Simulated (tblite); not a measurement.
Geometry relaxation, with input and output: C2H12NPSi2

C2H12NPSi2, computed with GFN2-xTB geometry optimisation, gas phase (tblite 0.8.0).

It belongs to a series of runs on one base structure; here: constitutional isomer.

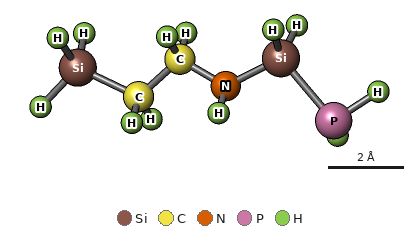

Fig. 1: The structure as given in the input (ball-and-stick view, seen at a tilt).

The input:
```
{"job": {"kind": "relax", "xc": "GFN2-xTB", "basis": "xTB"}, "charge": 0, "multiplicity": 1}
Si    -3.290100    -0.076500    -0.501500
C     -1.489700    -0.473400    -0.713500
C     -0.557000     0.184200     0.327300
N      0.820300    -0.171500     0.041400
Si     2.165000     0.404300     0.915200
P      3.908600    -0.524300    -0.053900
H     -4.099600    -0.765700    -1.543200
H     -3.760000    -0.509300     0.842800
H     -3.510700     1.387200    -0.619000
H     -1.184600    -0.180700    -1.710300
H     -1.373100    -1.569300    -0.650700
H     -0.686100     1.275400     0.275400
H     -0.851200    -0.126300     1.347900
H      0.904700    -1.192900    -0.005900
H      2.035200    -0.033300     2.311900
H      2.203900     1.879800     0.804500
H      4.902900     0.300200     0.542000
H      3.852700     0.198300    -1.261900
```

The first line tells a small driver script what to run in tblite; the rest is the geometry in Å.

Command:
```bash
OMP_NUM_THREADS=1 python <driver script> task.json out
```

The program's output:
```
step      E/eV     max force
  0    -525.31822    1.473
  1    -525.40123    0.502
  2    -525.43153    0.390
  3    -525.44737    0.360
  4    -525.46640    0.431
  5    -525.48111    0.327
  6    -525.49367    0.347
  7    -525.50396    0.262
  8    -525.51292    0.253
  9    -525.52013    0.185
 10    -525.52589    0.213
 11    -525.53112    0.179
 12    -525.53577    0.169
 13    -525.53852    0.121
 14    -525.53987    0.087
 15    -525.54080    0.078
 16    -525.54167    0.073
 17    -525.54240    0.058
 18    -525.54289    0.050
 19    -525.54328    0.058
 20    -525.54369    0.055
 21    -525.54416    0.058
 22    -525.54460    0.045
 23    -525.54500    0.045
 24    -525.54543    0.055
 25    -525.54598    0.066
 26    -525.54669    0.083
 27    -525.54753    0.096
 28    -525.54847    0.094
 29    -525.54958    0.086
 30    -525.55089    0.083
 31    -525.55240    0.096
 32    -525.55396    0.094
 33    -525.55543    0.095
 34    -525.55678    0.094
 35    -525.55811    0.081
 36    -525.55949    0.083
 37    -525.56080    0.100
 38    -525.56186    0.086
 39    -525.56263    0.061
 40    -525.56328    0.056
 41    -525.56389    0.068
 42    -525.56445    0.064
 43    -525.56491    0.045
 44    -525.56529    0.046
 45    -525.56569    0.069
 46    -525.56618    0.093
 47    -525.56667    0.084
 48    -525.56704    0.053
 49    -525.56731    0.044
 50    -525.56758    0.049
 51    -525.56792    0.060
 52    -525.56829    0.057
 53    -525.56855    0.035
 54    -525.56876    0.028
 55    -525.56899    0.029
 56    -525.56924    0.042
 57    -525.56948    0.046
 58    -525.56967    0.035
 59    -525.56983    0.026
 60    -525.57000    0.032
 61    -525.57022    0.040
 62    -525.57045    0.043
 63    -525.57064    0.036
 64    -525.57079    0.029
 65    -525.57092    0.040
 66    -525.57109    0.050
 67    -525.57126    0.043
 68    -525.57140    0.028
 69    -525.57148    0.025
 70    -525.57156    0.021
 71    -525.57163    0.022
 72    -525.57170    0.016
 73    -525.57175    0.016
 74    -525.57180    0.019
 75    -525.57186    0.023
 76    -525.57195    0.025
 77    -525.57204    0.022
 78    -525.57211    0.027
 79    -525.57219    0.031
 80    -525.57231    0.037
 81    -525.57251    0.051
 82    -525.57279    0.056
 83    -525.57306    0.042
 84    -525.57323    0.025
 85    -525.57332    0.024
 86    -525.57338    0.022
 87    -525.57344    0.020
 88    -525.57353    0.014
 89    -525.57361    0.020
 90    -525.57370    0.025
 91    -525.57380    0.031
 92    -525.57391    0.030
 93    -525.57401    0.017
 94    -525.57409    0.018
 95    -525.57414    0.017
 96    -525.57419    0.021
 97    -525.57426    0.025
 98    -525.57437    0.023
 99    -525.57452    0.028
100    -525.57466    0.021
101    -525.57474    0.019
102    -525.57482    0.021
103    -525.57492    0.024
104    -525.57511    0.034
105    -525.57530    0.036
106    -525.57553    0.030
107    -525.57567    0.024
108    -525.57578    0.024
109    -525.57586    0.024
110    -525.57606    0.034
111    -525.57628    0.043
112    -525.57646    0.038
113    -525.57642    0.038
114    -525.57664    0.016
115    -525.57666    0.014
116    -525.57668    0.012
117    -525.57672    0.010
118    -525.57676    0.014
119    -525.57680    0.013
120    -525.57684    0.012
121    -525.57687    0.015
122    -525.57689    0.012
123    -525.57693    0.019
124    -525.57697    0.021
125    -525.57702    0.023
126    -525.57710    0.022
127    -525.57720    0.025
128    -525.57729    0.038
129    -525.57752    0.044
130    -525.57795    0.060
131    -525.57787    0.193
132    -525.57300    0.262
133    -525.57943    0.106
134    -525.58056    0.116
135    -525.58263    0.106
136    -525.58492    0.126
137    -525.59113    0.137
138    -525.58242    0.451
139    -525.57659    0.473
140    -525.58944    0.292
141    -525.59575    0.153
142    -525.59688    0.116
143    -525.59779    0.087
144    -525.59911    0.062
145    -525.60020    0.076
146    -525.60125    0.049
147    -525.60172    0.051
148    -525.60209    0.048
149    -525.60262    0.043
150    -525.60304    0.053
151    -525.60338    0.035
152    -525.60367    0.040
153    -525.60386    0.030
154    -525.60401    0.027
155    -525.60409    0.026
156    -525.60422    0.021
157    -525.60428    0.016
158    -525.60431    0.012
159    -525.60434    0.011
160    -525.60437    0.013
161    -525.60441    0.014
162    -525.60445    0.014
163    -525.60449    0.016
164    -525.60453    0.016
165    -525.60457    0.016
166    -525.60461    0.017
167    -525.60464    0.012
168    -525.60467    0.011
169    -525.60469    0.009
```

Trajectory as extended XYZ (Å, eV, eV/Å), 6 of the 170 frames kept, from step=0 to step=169:
```
18
Properties=species:S:1:pos:R:3:forces:R:3 step=0 energy=-525.31822
Si   -3.2901   -0.0765   -0.5015   -1.3910   0.3940   0.2830
C    -1.4897   -0.4734   -0.7135    0.8140  -0.4450   0.4930
C    -0.5570    0.1842    0.3273   -0.3970  -0.1800  -0.3600
N     0.8203   -0.1715    0.0414   -0.4230  -0.6750  -0.1500
Si    2.1650    0.4043    0.9152   -0.0940   1.0160   0.4580
P     3.9086   -0.5243   -0.0539    0.9580  -0.0020  -0.3230
H    -4.0996   -0.7657   -1.5432    0.2680   0.1620   0.2830
H    -3.7600   -0.5093    0.8428    0.1260   0.0870  -0.3510
H    -3.5107    1.3872   -0.6190    0.0590  -0.3290   0.0150
H    -1.1846   -0.1807   -1.7103    0.2850   0.0510  -0.1680
H    -1.3731   -1.5693   -0.6507    0.1350   0.3080  -0.0470
H    -0.6861    1.2754    0.2754    0.3120  -0.2600   0.0030
H    -0.8512   -0.1263    1.3479    0.0280   0.0290  -0.2370
H     0.9047   -1.1929   -0.0059   -0.2860   0.3600  -0.3410
H     2.0352   -0.0333    2.3119    0.2840   0.1330   0.1840
H     2.2039    1.8798    0.8045   -0.1120  -0.2180   0.1090
H     4.9029    0.3002    0.5420   -0.6190  -0.3120  -0.3740
H     3.8527    0.1983   -1.2619    0.0520  -0.1180   0.5240
18
Properties=species:S:1:pos:R:3:forces:R:3 step=34 energy=-525.55678
Si   -3.3043   -0.0130   -0.4705   -0.0420   0.0020  -0.0100
C    -1.4867   -0.4981   -0.7276   -0.0150  -0.0010  -0.0430
C    -0.5744    0.0580    0.3510    0.0170  -0.0110   0.0310
N     0.8059   -0.2568    0.0700    0.0230  -0.0150  -0.0130
Si    2.1234    0.4773    0.8756   -0.0370  -0.0010   0.0510
P     3.8967   -0.5605   -0.0051    0.0390  -0.0120  -0.0410
H    -4.1131   -0.6736   -1.4972   -0.0010  -0.0020   0.0210
H    -3.7284   -0.4470    0.8640   -0.0130   0.0120  -0.0360
H    -3.4481    1.4397   -0.5919    0.0070  -0.0200   0.0170
H    -1.1304   -0.1490   -1.6963   -0.0050   0.0730  -0.0590
H    -1.3831   -1.5847   -0.7457   -0.0350  -0.0460   0.0370
H    -0.6571    1.1456    0.4043    0.0000   0.0030   0.0160
H    -0.8743   -0.3436    1.3287   -0.0310   0.0100   0.0490
H     0.9032   -1.2135   -0.2390    0.0620  -0.0340   0.0010
H     2.2140    0.2735    2.3338   -0.0160   0.0260   0.0210
H     1.9973    1.9190    0.6280    0.0490  -0.0040  -0.0180
H     4.8328    0.2362    0.6250   -0.0590   0.0170  -0.0280
H     3.9179    0.1969   -1.1586    0.0570   0.0050   0.0040
18
Properties=species:S:1:pos:R:3:forces:R:3 step=68 energy=-525.57140
Si   -3.3088    0.0345   -0.4628   -0.0130  -0.0010  -0.0010
C    -1.5000   -0.4825   -0.7366   -0.0030   0.0130   0.0030
C    -0.5839   -0.0642    0.4048    0.0050  -0.0090   0.0140
N     0.7979   -0.3589    0.1069   -0.0010   0.0020  -0.0010
Si    2.1072    0.5049    0.7844   -0.0080   0.0140  -0.0150
P     3.9336   -0.5380    0.0134    0.0040   0.0010  -0.0070
H    -4.1352   -0.5829   -1.5017    0.0030   0.0070  -0.0030
H    -3.7596   -0.4235    0.8534    0.0050  -0.0030  -0.0050
H    -3.4187    1.4925   -0.5382    0.0060  -0.0080   0.0080
H    -1.1217   -0.0421   -1.6606   -0.0010  -0.0020  -0.0080
H    -1.4354   -1.5666   -0.8590    0.0090   0.0170   0.0010
H    -0.6522    1.0114    0.5810   -0.0050  -0.0120  -0.0250
H    -0.8988   -0.5654    1.3310   -0.0120  -0.0050   0.0130
H     0.9274   -1.3192   -0.1786    0.0150  -0.0030   0.0100
H     2.1913    0.5051    2.2573    0.0050   0.0040   0.0030
H     1.9803    1.9013    0.3432   -0.0010  -0.0020   0.0060
H     4.7991    0.2618    0.7306   -0.0010  -0.0080  -0.0010
H     4.0687    0.2381   -1.1200   -0.0100  -0.0060   0.0060
18
Properties=species:S:1:pos:R:3:forces:R:3 step=101 energy=-525.57474
Si   -3.2987    0.0267   -0.4761    0.0020   0.0140   0.0000
C    -1.4809   -0.4614   -0.7409    0.0010  -0.0060   0.0050
C    -0.5982   -0.0839    0.4420    0.0020  -0.0040   0.0010
N     0.7870   -0.4017    0.1934    0.0040   0.0090  -0.0060
Si    2.0998    0.5359    0.7523   -0.0040  -0.0060   0.0000
P     3.9054   -0.5539   -0.0057   -0.0020   0.0010   0.0000
H    -4.1051   -0.4722   -1.5914    0.0170  -0.0070   0.0040
H    -3.7749   -0.5590    0.7795   -0.0110  -0.0030  -0.0140
H    -3.3998    1.4847   -0.4047   -0.0070   0.0140   0.0050
H    -1.0806    0.0167   -1.6365   -0.0180   0.0050   0.0040
H    -1.4063   -1.5386   -0.9056    0.0150  -0.0070   0.0040
H    -0.6526    0.9904    0.6281   -0.0050  -0.0110  -0.0020
H    -0.9593   -0.5922    1.3474    0.0100  -0.0020   0.0010
H     0.9251   -1.3753   -0.0373   -0.0010   0.0070   0.0020
H     2.2250    0.6584    2.2178    0.0030   0.0040  -0.0080
H     1.9471    1.8912    0.2041    0.0010   0.0000   0.0040
H     4.7939    0.2158    0.7160   -0.0060   0.0010   0.0030
H     4.0643    0.2247   -1.1340    0.0000  -0.0090  -0.0030
18
Properties=species:S:1:pos:R:3:forces:R:3 step=135 energy=-525.58263
Si   -3.2543    0.0483   -0.5013   -0.0020   0.0330  -0.0090
C    -1.4013   -0.3710   -0.6555   -0.0190  -0.0010  -0.0160
C    -0.6240   -0.2241    0.6528   -0.0430  -0.0200  -0.0570
N     0.7792   -0.5167    0.4982    0.0300   0.0350   0.0020
Si    2.0404    0.6344    0.5217   -0.0990   0.0330  -0.0200
P     3.8514   -0.5995    0.0499    0.0080  -0.0370  -0.0160
H    -3.8861   -0.0338   -1.8209    0.0510  -0.0250   0.0000
H    -3.9319   -0.8861    0.4003    0.0600  -0.0230   0.0120
H    -3.4202    1.4087    0.0152    0.0470  -0.0030   0.0090
H    -0.9393    0.2770   -1.4071   -0.0180  -0.0530   0.0720
H    -1.2822   -1.3979   -1.0144   -0.0120   0.0590  -0.0040
H    -0.7117    0.8004    1.0185    0.0400  -0.0390   0.0290
H    -1.0466   -0.8965    1.4105   -0.0470   0.0360  -0.0150
H     0.9497   -1.4574    0.1713   -0.0040   0.0500   0.0060
H     2.1334    1.2566    1.8540    0.0260  -0.0350  -0.0340
H     1.8589    1.7383   -0.4456    0.0120  -0.0470   0.0170
H     4.7415    0.1918    0.7450   -0.0370   0.0370   0.0020
H     4.1343    0.0339   -1.1444    0.0070   0.0000   0.0200
18
Properties=species:S:1:pos:R:3:forces:R:3 step=169 energy=-525.60469
Si   -3.1992    0.1051   -0.4781    0.0080   0.0040   0.0010
C    -1.3429   -0.2784   -0.6190    0.0000   0.0000   0.0010
C    -0.6365   -0.3338    0.7329    0.0010   0.0010  -0.0050
N     0.7745   -0.6132    0.6246   -0.0010  -0.0030  -0.0050
Si    1.9481    0.5971    0.3359   -0.0010  -0.0080  -0.0030
P     3.8564   -0.5656    0.1477    0.0060   0.0030   0.0010
H    -3.7860    0.1210   -1.8188    0.0010  -0.0010  -0.0020
H    -3.8529   -0.9280    0.3280    0.0030  -0.0020   0.0020
H    -3.3762    1.4111    0.1584   -0.0010   0.0000   0.0020
H    -0.8498    0.4790   -1.2313    0.0010  -0.0020   0.0010
H    -1.1954   -1.2331   -1.1292   -0.0040   0.0000   0.0000
H    -0.7369    0.6270    1.2406    0.0010   0.0000   0.0000
H    -1.1026   -1.1010    1.3606    0.0010   0.0040   0.0050
H     0.9530   -1.5482    0.2853    0.0010   0.0000  -0.0020
H     1.9601    1.4879    1.5027   -0.0040   0.0020   0.0020
H     1.7458    1.4473   -0.8552   -0.0010   0.0070  -0.0040
H     4.6123    0.3606    0.8349   -0.0040  -0.0040   0.0030
H     4.2193   -0.0284   -1.0716   -0.0080   0.0000   0.0040
```

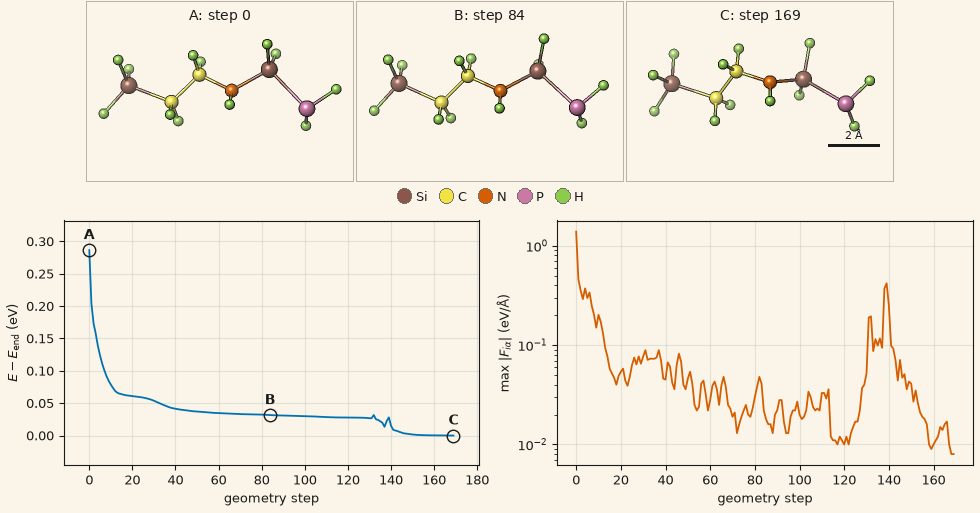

Fig. 2: Frames of the relaxation (ball-and-stick view, seen at a tilt) above the curves, on which the letters mark them (steps are counted from 0).

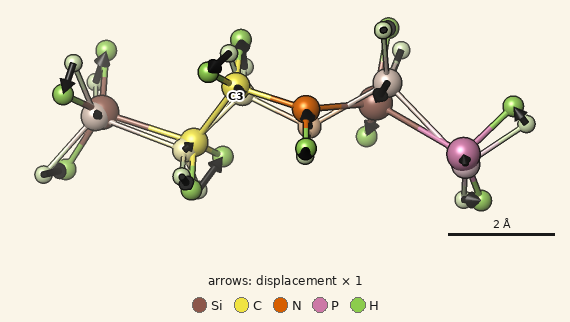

Fig. 3: Start (faint) and end (solid) with the displacements as black arrows, at true length (ball-and-stick view, seen at a tilt). The two geometries are laid on each other by the best rigid fit. The largest move after the best rigid fit is that of H16, 1.84 Å. By element the largest moves are H 1.84 Å, N 0.74 Å, Si 0.67 Å, C 0.64 Å, P 0.25 Å. Among the contacts that change: Si1–C2 1.856 → 1.901 Å, P6–H17 1.423 → 1.379 Å, Si5–P6 2.200 → 2.243 Å, P6–H18 1.409 → 1.381 Å. Among the angles that change: Si5–N4–H14 107.2° → 118.5°, N4–Si5–H16 108.6° → 116.7°, H15–Si5–H16 111.7° → 107.0°. After 169 geometry steps the energy has fallen by 0.286 eV. The largest force component goes from 1.4 to 0.008 eV/Å. (Atoms are counted from 1 in the order of the input.)

Summary:

- outcome: converged
- total energy: −525.6047 eV
- hardware: 1 CPU thread, shared host
- wall time: 1.4 s
- peak memory: 0.18 GiB

Hardware: one thread of Arm Neoverse V1. The machine was shared with other jobs.
